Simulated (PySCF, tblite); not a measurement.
**C4H8GeO2Si: geometry, infrared bands and NMR shifts**

What infrared bands and NMR shifts should C4H8GeO2Si (`C#C[SiH2][O][Ge@@H]([CH3])[CH]=O`) show?

Programs: tblite 0.8.0 and PySCF 2.14.0, with density-fitted response routines of our own. Each step states its level of theory. These are calculated values for one molecule in the gas phase, unless marked as measured. Atoms are numbered from 0 throughout.

### Step 1. Starting geometry

16 atoms, charge 0, multiplicity 1; geometry from: force field or distance geometry start.

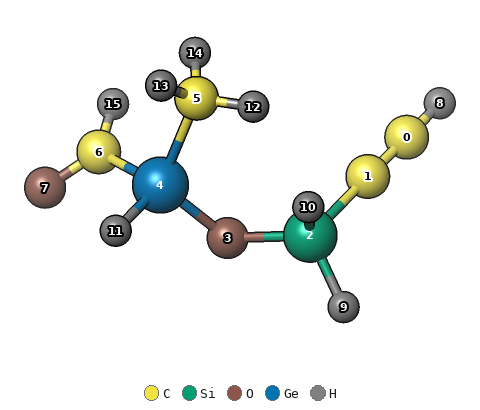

As it starts; carbon yellow, silicon teal, oxygen brown, germanium blue, hydrogen grey, atoms numbered.

### Step 2. Geometry optimisation with GFN2-xTB

The job: settings as JSON, then the geometry in Å.

```
{"job": {"kind": "relax", "xc": "GFN2-xTB", "basis": "xTB"}, "charge": 0, "multiplicity": 1}
C      3.005100    -1.094100    -1.503500
C      2.493300    -0.448300    -0.594100
Si     1.742700     0.502300     0.767600
O      0.416600    -0.371800     1.360800
Ge    -1.170100     0.167600     0.842500
C     -1.194300     0.985600    -0.926600
C     -2.266900    -1.419900     0.703600
O     -2.940600    -1.728200     1.676400
H      3.439900    -1.660800    -2.287000
H      2.759200     0.721100     1.801400
H      1.360400     1.822800     0.242700
H     -1.783100     1.122400     1.891500
H     -0.200000     1.406400    -1.151000
H     -1.997600     1.765000    -0.949400
H     -1.421200     0.230600    -1.683100
H     -2.251000    -1.991600    -0.203200
```

Launch:

```bash
OMP_NUM_THREADS=1 python probes_run.py task.json out
```

One launch serves the whole session: the jobs run in the order shown.

What it wrote:

```text
step      E/eV     max force
  0    -662.73340    3.199
  1    -662.69105    7.579
  2    -662.92613    1.909
  3    -662.95095    2.299
  4    -663.00563    0.949
  5    -663.07162    1.042
  6    -663.11682    1.024
  7    -663.15473    0.461
  8    -663.17189    0.463
  9    -663.19013    0.389
 10    -663.20281    0.389
 11    -663.21643    0.388
 12    -663.22959    0.318
 13    -663.24227    0.363
 14    -663.25406    0.377
 15    -663.26609    0.379
 16    -663.27747    0.294
 17    -663.28579    0.199
 18    -663.29113    0.182
 19    -663.29625    0.248
 20    -663.30232    0.286
 21    -663.30769    0.216
 22    -663.31177    0.170
 23    -663.31553    0.173
 24    -663.31999    0.223
 25    -663.32492    0.209
 26    -663.32934    0.162
 27    -663.33337    0.205
 28    -663.33859    0.230
 29    -663.34618    0.338
 30    -663.35457    0.341
 31    -663.36057    0.228
 32    -663.36486    0.166
 33    -663.36876    0.196
 34    -663.37285    0.275
 35    -663.37813    0.272
 36    -663.38454    0.177
 37    -663.38839    0.159
 38    -663.39265    0.164
 39    -663.39686    0.209
 40    -663.40000    0.165
 41    -663.40171    0.095
 42    -663.40283    0.095
 43    -663.40379    0.101
 44    -663.40453    0.110
 45    -663.40528    0.080
 46    -663.40609    0.054
 47    -663.40673    0.083
 48    -663.40746    0.102
 49    -663.40817    0.089
 50    -663.40886    0.062
 51    -663.40956    0.094
 52    -663.41027    0.107
 53    -663.41093    0.087
 54    -663.41155    0.075
 55    -663.41215    0.078
 56    -663.41270    0.061
 57    -663.41316    0.061
 58    -663.41356    0.063
 59    -663.41393    0.068
 60    -663.41455    0.120
 61    -663.41554    0.125
 62    -663.41798    0.113
 63    -663.41857    0.072
 64    -663.41921    0.071
 65    -663.41977    0.075
 66    -663.42047    0.085
 67    -663.42106    0.068
 68    -663.42144    0.056
 69    -663.42173    0.047
 70    -663.42205    0.053
 71    -663.42241    0.058
 72    -663.42275    0.052
 73    -663.42305    0.050
 74    -663.42334    0.068
 75    -663.42387    0.076
 76    -663.42458    0.065
 77    -663.42537    0.068
 78    -663.42610    0.065
 79    -663.42673    0.108
 80    -663.42737    0.090
 81    -663.42816    0.094
 82    -663.42929    0.195
 83    -663.43006    0.111
 84    -663.43095    0.087
 85    -663.43216    0.095
 86    -663.43333    0.085
 87    -663.43419    0.171
 88    -663.43526    0.161
 89    -663.43649    0.100
 90    -663.43735    0.115
 91    -663.43771    0.093
 92    -663.43810    0.077
 93    -663.43857    0.049
 94    -663.43892    0.096
 95    -663.43938    0.060
 96    -663.43960    0.052
 97    -663.43982    0.034
 98    -663.43997    0.039
 99    -663.44027    0.072
100    -663.44068    0.090
101    -663.44104    0.071
102    -663.44129    0.035
103    -663.44155    0.049
104    -663.44197    0.051
105    -663.44233    0.153
106    -663.44305    0.074
107    -663.44331    0.181
108    -663.44389    0.048
109    -663.44405    0.031
110    -663.44423    0.029
111    -663.44437    0.047
112    -663.44455    0.048
113    -663.44479    0.060
114    -663.44508    0.043
115    -663.44530    0.054
116    -663.44543    0.027
117    -663.44551    0.028
118    -663.44560    0.024
119    -663.44573    0.040
120    -663.44590    0.049
121    -663.44609    0.048
122    -663.44626    0.033
123    -663.44637    0.023
124    -663.44645    0.025
125    -663.44655    0.030
126    -663.44670    0.041
127    -663.44703    0.045
128    -663.44718    0.029
129    -663.44729    0.022
130    -663.44738    0.037
131    -663.44750    0.040
132    -663.44764    0.047
133    -663.44778    0.038
134    -663.44789    0.031
135    -663.44801    0.027
136    -663.44815    0.037
137    -663.44831    0.039
138    -663.44845    0.032
139    -663.44854    0.028
140    -663.44860    0.020
141    -663.44866    0.030
142    -663.44874    0.034
143    -663.44883    0.033
144    -663.44894    0.034
145    -663.44908    0.041
146    -663.44927    0.047
147    -663.44957    0.050
148    -663.44997    0.058
149    -663.45043    0.056
150    -663.45085    0.057
151    -663.45119    0.077
152    -663.45155    0.059
153    -663.45194    0.050
154    -663.45238    0.043
155    -663.45266    0.040
156    -663.45304    0.046
157    -663.45330    0.032
158    -663.45347    0.030
159    -663.45358    0.033
160    -663.45368    0.026
161    -663.45378    0.029
162    -663.45390    0.027
163    -663.45406    0.030
164    -663.45432    0.039
165    -663.45463    0.047
166    -663.45504    0.051
167    -663.45548    0.057
168    -663.45583    0.054
169    -663.45606    0.042
170    -663.45622    0.051
171    -663.45636    0.047
172    -663.45650    0.023
173    -663.45660    0.023
174    -663.45670    0.024
175    -663.45680    0.027
176    -663.45688    0.031
177    -663.45693    0.020
178    -663.45697    0.029
179    -663.45702    0.022
180    -663.45708    0.026
181    -663.45713    0.022
182    -663.45716    0.023
183    -663.45718    0.017
184    -663.45721    0.020
185    -663.45725    0.016
186    -663.45729    0.012
187    -663.45734    0.018
188    -663.45741    0.030
189    -663.45752    0.037
190    -663.45770    0.041
191    -663.45793    0.044
192    -663.45823    0.052
193    -663.45846    0.080
194    -663.45875    0.044
195    -663.45903    0.033
196    -663.45864    0.131
197    -663.45947    0.089
198    -663.45967    0.035
199    -663.45989    0.044
200    -663.46011    0.083
201    -663.46041    0.055
202    -663.46072    0.039
203    -663.46086    0.029
204    -663.46103    0.031
205    -663.46113    0.085
206    -663.46113    0.090
207    -663.46129    0.031
208    -663.46134    0.017
209    -663.46138    0.026
210    -663.46145    0.019
211    -663.46149    0.020
212    -663.46155    0.025
213    -663.46161    0.026
214    -663.46167    0.033
215    -663.46172    0.019
216    -663.46176    0.019
217    -663.46179    0.014
218    -663.46182    0.022
219    -663.46187    0.029
220    -663.46194    0.031
221    -663.46206    0.042
222    -663.46223    0.041
223    -663.46234    0.100
224    -663.46267    0.055
225    -663.46296    0.049
226    -663.46331    0.216
227    -663.46317    0.138
228    -663.46388    0.049
229    -663.46413    0.053
230    -663.46435    0.104
231    -663.46464    0.061
232    -663.46480    0.032
233    -663.46497    0.031
234    -663.46514    0.032
235    -663.46528    0.028
236    -663.46536    0.073
237    -663.46541    0.032
238    -663.46544    0.036
239    -663.46548    0.046
240    -663.46551    0.049
241    -663.46556    0.045
242    -663.46562    0.037
243    -663.46568    0.031
244    -663.46574    0.029
245    -663.46580    0.025
246    -663.46585    0.016
247    -663.46590    0.042
248    -663.46590    0.045
249    -663.46595    0.009
```

Hardware: 1 thread of Arm Neoverse N1, shared host.

Along the way: (not every step is listed) (the energy doesn't fall at every step)

| step | energy from step 0 (eV) | largest force (eV/Å) |
| --- | --- | --- |
| 0 | 0.0000 | 3.1986 |
| 1 | 0.0423 | 7.5793 |
| 2 | -0.1927 | 1.9090 |
| 3 | -0.2176 | 2.2993 |
| 4 | -0.2722 | 0.9488 |
| 5 | -0.3382 | 1.0419 |
| 6 | -0.3834 | 1.0238 |
| 7 | -0.4213 | 0.4607 |
| 8 | -0.4385 | 0.4632 |
| 31 | -0.6272 | 0.2278 |
| 54 | -0.6782 | 0.0746 |
| 77 | -0.6920 | 0.0678 |
| 100 | -0.7073 | 0.0899 |
| 123 | -0.7130 | 0.0233 |
| 146 | -0.7159 | 0.0465 |
| 169 | -0.7227 | 0.0418 |
| 192 | -0.7248 | 0.0520 |
| 215 | -0.7283 | 0.0187 |
| 238 | -0.7320 | 0.0356 |
| 244 | -0.7323 | 0.0287 |
| 245 | -0.7324 | 0.0255 |
| 246 | -0.7325 | 0.0163 |
| 247 | -0.7325 | 0.0423 |
| 248 | -0.7325 | 0.0453 |
| 249 | -0.7326 | 0.0091 |

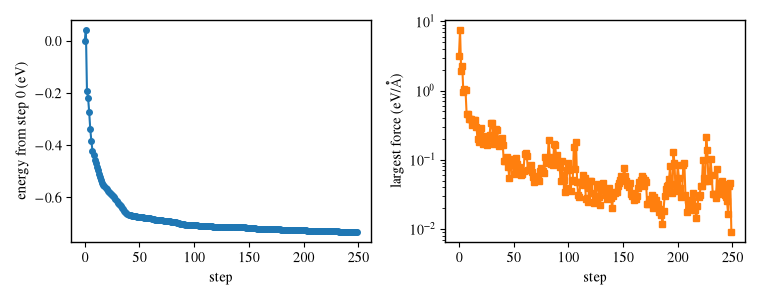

Energy and force, step by step.

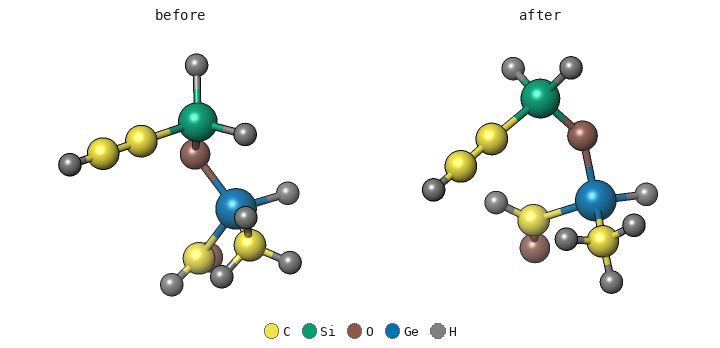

The geometry before (left) and after (right).

Close pairs (by a distance rule), those that changed most:

| bond | before (Å) | after (Å) | change (Å) |
| --- | --- | --- | --- |
| Ge4–C6 | 1.935 | 2.021 | +0.086 |
| Si2–O3 | 1.695 | 1.626 | -0.070 |
| C6–H15 | 1.072 | 1.113 | +0.041 |
| C1–Si2 | 1.822 | 1.859 | +0.037 |
| Ge4–C5 | 1.949 | 1.984 | +0.034 |
| C5–H13 | 1.119 | 1.086 | -0.034 |
| C6–O7 | 1.223 | 1.196 | -0.027 |
| Ge4–H11 | 1.545 | 1.518 | -0.027 |

The final coordinates are the input of the step that follows.

### Step 3. Infrared spectrum with GFN2-xTB

The job: settings as JSON, then the geometry in Å.

```
{"job": {"kind": "ir", "xc": "GFN2-xTB", "basis": "xTB"}, "charge": 0, "multiplicity": 1}
C      2.185912    -1.174231    -1.573014
C      2.088726    -0.567118    -0.539517
Si     1.876813     0.364905     1.055226
O      0.317855     0.776388     1.263405
Ge    -1.310018     0.507230     0.662401
C     -1.342833     1.143591    -1.216174
C     -1.565002    -1.486095     0.876590
O     -2.590809    -2.023612     1.174269
H      2.286457    -1.702845    -2.478295
H      2.242459    -0.516894     2.166275
H      2.602082     1.632864     0.984232
H     -2.134738     1.345736     1.622454
H     -1.074572     2.195946    -1.255294
H     -2.328831     1.015985    -1.652650
H     -0.619536     0.578530    -1.800770
H     -0.641563    -2.081434     0.699452
```

What it wrote:

```text
mode    cm-1     km/mol
  1      12.6      0.66
  2      32.5      1.23
  3      45.5      0.66
  4      49.4      8.76
  5     104.1      3.90
  6     116.2      0.03
  7     123.4      0.23
  8     154.7     14.01
  9     187.1     13.51
 10     205.8      0.38
 11     291.5      6.29
 12     323.5     10.27
 13     397.6     41.60
 14     505.5     32.22
 15     511.1     63.96
 16     559.2     84.08
 17     591.2     56.85
 18     608.0     25.20
 19     623.1    147.75
 20     644.5      1.52
 21     684.5     39.77
 22     685.1     24.15
 23     739.4    106.37
 24     746.2    335.98
 25     769.5    353.45
 26     781.5     27.11
 27     795.7    143.68
 28     925.2    460.36
 29    1295.3      8.58
 30    1315.8     61.89
 31    1437.0      0.97
 32    1440.1      1.54
 33    1754.4    270.11
 34    1863.3    400.94
 35    2206.8     64.43
 36    2214.1    334.29
 37    2239.5    231.75
 38    2661.5    129.09
 39    3002.8     12.57
 40    3018.5      7.79
 41    3029.9     14.89
 42    3345.3      2.52
```

Which atoms move in the most intense modes:

| cm⁻¹ | km/mol | atoms |
| --- | --- | --- |
| 623 | 147.8 | H11 69 % |
| 746 | 336.0 | H9 34 %, H10 32 %, Si2 16 % |
| 770 | 353.4 | H9 26 %, H10 26 %, H13 14 % |
| 925 | 460.4 | O3 71 %, Si2 24 % |
| 1754 | 270.1 | C6 52 %, O7 40 % |
| 1863 | 400.9 | H11 92 % |
| 2214 | 334.3 | H9 85 % |
| 2240 | 231.8 | H10 91 % |

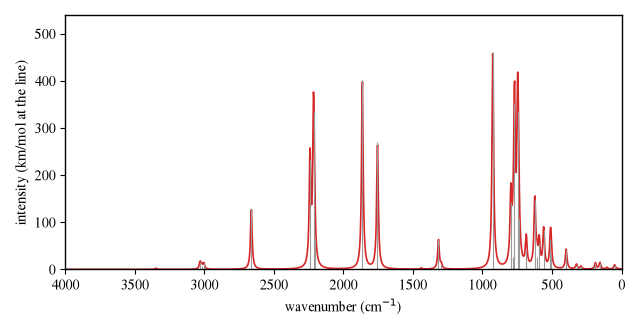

The infrared spectrum from these modes, unscaled. Lines are broadened to a width of 14 cm⁻¹ (Lorentzian).

### Step 4. NMR shieldings: PBE0/pcSseg-1

Same as in step 3 but for these lines:

```diff
@@ -1,2 +1,2 @@
-{"job": {"kind": "ir", "xc": "GFN2-xTB", "basis": "xTB"}, "charge": 0, "multiplicity": 1}
+{"job": {"kind": "nmr", "xc": "PBE0", "basis": "pcSseg-1"}, "charge": 0, "multiplicity": 1}
 C      2.185912    -1.174231    -1.573014
```

Method: GIAO PBE0/pcSseg-1 NMR shielding, non-relativistic, gas phase.

What it wrote:

```text
coarse grid: 64688 points
cycle   1  E = -2672.8778979857  dE =  2.455e-01  |g| = 1.402e+00  |ddm| = 3.863e+00
cycle   2  E = -2672.1870736426  dE =  6.908e-01  |g| = 2.340e+00  |ddm| = 2.470e+00
cycle   3  E = -2673.1310224641  dE = -9.439e-01  |g| = 3.909e-01  |ddm| = 1.876e+00
cycle   4  E = -2673.1574544149  dE = -2.643e-02  |g| = 1.214e-01  |ddm| = 2.788e-01
cycle   5  E = -2673.1592215919  dE = -1.767e-03  |g| = 5.374e-02  |ddm| = 9.926e-02
cycle   6  E = -2673.1597511473  dE = -5.296e-04  |g| = 1.018e-02  |ddm| = 4.424e-02
cycle   7  E = -2673.1597678579  dE = -1.671e-05  |g| = 3.450e-03  |ddm| = 9.817e-03
cycle   8  E = -2673.1597702020  dE = -2.344e-06  |g| = 1.456e-03  |ddm| = 3.383e-03
final grid: 135192 points
cycle   9  E = -2673.1597343264  dE =  1.963e-06  |g| = 3.228e-03  |ddm| = 3.580e-03
cycle  10  E = -2673.1597237725  dE =  1.055e-05  |g| = 7.290e-03  |ddm| = 6.518e-03
cycle  11  E = -2673.1597368643  dE = -1.309e-05  |g| = 2.350e-04  |ddm| = 4.563e-03
cycle  12  E = -2673.1597368745  dE = -1.022e-08  |g| = 3.071e-05  |ddm| = 1.912e-04
cycle  13  E = -2673.1597368747  dE = -1.733e-10  |g| = 1.179e-05  |ddm| = 3.064e-05
converged SCF energy = -2673.1597368747

GIAO shielding tensors (ppm)
atom      isotropic    diamagn.    paramagn.     s11        s22        s33       span
  0 C       83.525     261.376    -177.851      2.026      5.328    243.220    241.194
  1 C       94.794     263.918    -169.124     -7.199      3.949    287.632    294.831
  2 Si     400.799     880.676    -479.877    352.319    388.123    461.956    109.637
  3 O      316.240     405.068     -88.828    254.242    329.135    365.342    111.100
  4 Ge    1368.630    2756.163   -1387.533   1201.757   1398.654   1505.480    303.723
  5 C      184.677     253.664     -68.987    171.323    188.593    194.114     22.792
  6 C      -52.074     254.270    -306.344   -151.508    -80.588     75.875    227.383
  7 O     -567.904     396.553    -964.457  -1556.340   -527.024    379.651   1935.991
  8 H       29.552      33.576      -4.024     24.556     24.951     39.150     14.595
  9 H       26.239      28.388      -2.149     22.509     24.292     31.916      9.407
 10 H       26.343      28.314      -1.971     22.729     24.467     31.831      9.102
 11 H       26.407      28.142      -1.735     19.586     21.856     37.779     18.193
 12 H       30.890      30.555       0.335     26.843     27.881     37.945     11.102
 13 H       31.415      29.566       1.849     26.358     27.855     40.031     13.674
 14 H       30.342      34.051      -3.710     24.514     29.345     37.165     12.651
 15 H       19.302      31.446     -12.144     14.012     19.022     24.870     10.858
```

Run time: 73 s. Hardware: 1 thread of Arm Neoverse N1, shared host; peak memory 1 GiB.

The references, computed at this level on geometries of the same kind, shield at (ppm): ¹H TMS 31.72, ¹³C TMS 186.9, ²⁹Si TMS 349.2, ¹⁷O H2O 336.1, ⁷³Ge GeMe4 1331. Their shielding less the atom's gives the shift. The references are single molecules in the gas phase, so shifts against H2O, NH3, PH3, H3PO4 or CFCl3 are not on the usual liquid scales and can be off by tens of ppm. Atoms listed in one row are averaged.

| atoms | environment | σ (ppm) | δ (ppm) |
| --- | --- | --- | --- |
| C6 | carbonyl carbon | -52.1 | 239.0 |
| C0 | terminal alkyne carbon | 83.5 | 103.4 |
| C1 | alkyne carbon | 94.8 | 92.1 |
| C5 | methyl carbon bonded to Ge | 184.7 | 2.2 |
| H15 | hydrogen on a carbonyl carbon | 19.30 | 12.42 |
| H9 | hydrogen on a silicon bonded to C, O | 26.24 | 5.48 |
| H10 | hydrogen on a silicon bonded to C, O | 26.34 | 5.37 |
| H11 | hydrogen on a germanium bonded to 2 C, O | 26.41 | 5.31 |
| H8 | hydrogen on a terminal alkyne carbon | 29.55 | 2.16 |
| H12, H13, H14 | hydrogen on a methyl carbon bonded to Ge | 30.88 | 0.84 |
| Si2 | silicon bonded to C, O, 2 H | 400.8 | -51.6 |
| O7 | carbonyl oxygen | -567.9 | 904.0 |
| O3 | oxygen bonded to Ge, Si | 316.2 | 19.8 |
| Ge4 | germanium bonded to 2 C, O, H | 1369 | -38 |

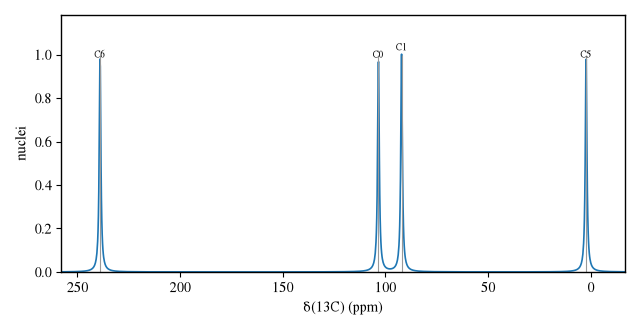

¹³C lines at the computed shifts, without couplings. Lines are broadened to a width of 0.95 ppm (Lorentzian).

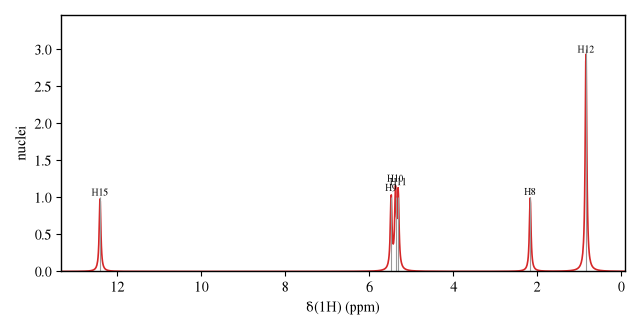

¹H lines at the computed shifts, without couplings. Lines are broadened to a width of 0.05 ppm (Lorentzian).

The run also stored atomic charges by several schemes (e):

| atoms | Mulliken | IAO | Hirshfeld | ESP fit |
| --- | --- | --- | --- | --- |
| C0 | -0.18 | -0.19 | -0.08 | -0.33 |
| C1 | -0.24 | -0.36 | -0.16 | -0.19 |
| Si2 | 0.91 | 1.02 | 0.41 | 0.64 |
| O3 | -0.84 | -0.86 | -0.33 | -0.54 |
| Ge4 | 0.87 | 0.95 | 0.45 | 0.64 |
| C5 | -0.57 | -0.69 | -0.20 | -0.59 |
| C6 | -0.02 | 0.03 | 0.06 | 0.29 |
| O7 | -0.32 | -0.34 | -0.21 | -0.41 |

Hirshfeld charges:

C0 -0.08; C1 -0.16; Si2 0.41; O3 -0.33; Ge4 0.45; C5 -0.20; C6 0.06; O7 -0.21; H8 0.10; H9 -0.08; H10 -0.07; H11 -0.06; H12 0.05; H13 0.04; H14 0.04; H15 0.03

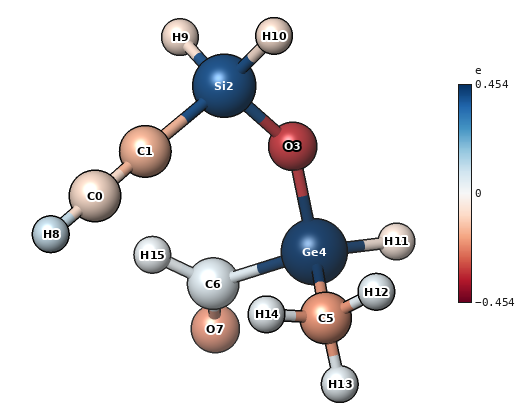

Hirshfeld charges, as colours on the atoms.

Mayer bond orders: C0–C1 2.55, C1–Si2 0.88, Si2–O3 1.01, O3–Ge4 0.70, Ge4–C5 1.00, Ge4–C6 0.82, C6–O7 1.97.

### Step 5. Summary of results

```
                                                              quantity                                    value
                             strongest single infrared mode (GFN2-xTB)                     925 cm⁻¹, 460 km/mol
                                          zero-point energy (GFN2-xTB)                            61.5 kcal/mol
                                ¹³C shifts against TMS (PBE0/pcSseg-1)              239.0, 103.4, 92.1, 2.2 ppm
¹H shifts against TMS (PBE0/pcSseg-1, means over atoms taken as alike)  12.42, 5.48, 5.37, 5.31, 2.16, 0.84 ppm
                               ²⁹Si shifts against TMS (PBE0/pcSseg-1)                                -51.6 ppm
                                ¹⁷O shifts against H2O (PBE0/pcSseg-1)                          904.0, 19.8 ppm
                             ⁷³Ge shifts against GeMe4 (PBE0/pcSseg-1)                                  -38 ppm
```

What this shows: Over 249 steps the energy fell by 0.733 eV; of the close pairs, Ge4–C6 changed most, 1.935 to 2.021 Å. All 42 modes are real, so the xTB geometry is a minimum. The strongest single mode, at 925 cm⁻¹, moves mainly O3. GFN2-xTB is a fitted tight-binding method: band positions and strengths are rough. Its intensities can rank the bands wrongly. At PBE0/pcSseg-1: The largest span, 1936 ppm, is at O7, where the paramagnetic term is -964 ppm. Spin-orbit coupling is left out, which matters for shieldings and couplings at and beside the heavy atoms.
